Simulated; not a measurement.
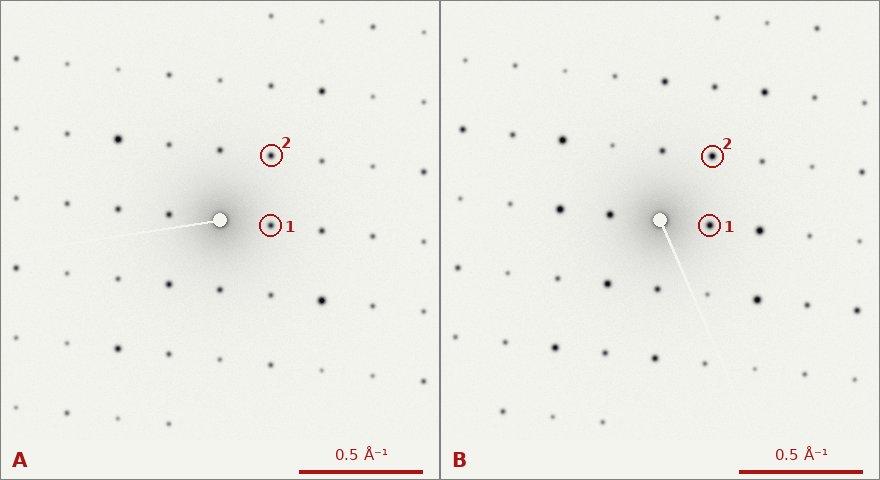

Kinematic electron diffraction patterns (300 kV, B = 0.5 Å², same scale) along [1-10] of the run's own cell, for the start and the end of one relaxation of LiMnCl3 with DFT, PAW plane waves, pbe+U. k mesh 4×4×4. The start is a generated model structure, and the relaxation ends in the nearest stationary point of its symmetry, not necessarily the ground state. Spot 1 is -1 -1 0 and spot 2 is 0 0 -2 in both.

Start structure:

```
Li Mn Cl
1.0
     3.35975    5.81926    0.00000
    -3.35975    5.81926    0.00000
     0.00000   -3.87950    5.91521
Li Mn Cl
2 2 6
Cartesian
  0.0000 0.0000 5.1019
  0.0000 7.7590 2.1443
  0.0000 0.0000 0.2271
  0.0000 3.8795 3.1847
  -0.7449 1.9605 1.4782
  2.0343 4.1939 1.4782
  -1.2895 5.4841 1.4782
  -2.0703 3.5443 4.4358
  0.7449 5.8400 4.4358
  1.3254 2.2542 4.4358
```

Q: Which pattern belongs to the start structure, and which to the relaxed one?

A: B is the start: its cell gives d(1) = 4.866 Å, d(2) = 2.958 Å and an angle of 56.7°. A is the relaxed structure, with d(1) = 4.768 Å (-2.0 %), d(2) = 2.974 Å (+0.6 %) and 57.7°.

Q: Name reflections whose intensity changes strongly on relaxation.

A: 2 2 -4 goes from 41 to 4 % of the strongest spot; 2 2 0 goes from 100 to 23 % of the strongest spot; 2 2 -2 goes from 2.9 to 11 % of the strongest spot.

Q: Summarise the relaxation behind the change.

A: The volume changed by -5.5 % to 21.85 Å³ an atom; with the mean shift removed, the atoms moved by up to 0.41 Å relative to the cell; the space group stayed R3c (No. 161); the free energy fell by 80 meV an atom. Relaxed cell: a = 6.513 Å, b = 6.513 Å, c = 7.037 Å, α = 117.56°, β = 117.56°, γ = 60.00°.

The run behind this (10 atoms in its input) took 2.1 min on 2 threads of AMD EPYC 7B13 (Zen 3). The command was `dft run input.yaml --threads 2 --pin off --max-ram 4096MiB --backend cpu --events-out ev --progress --plain --runs-dir out`. The host was shared, and the program was a development build.
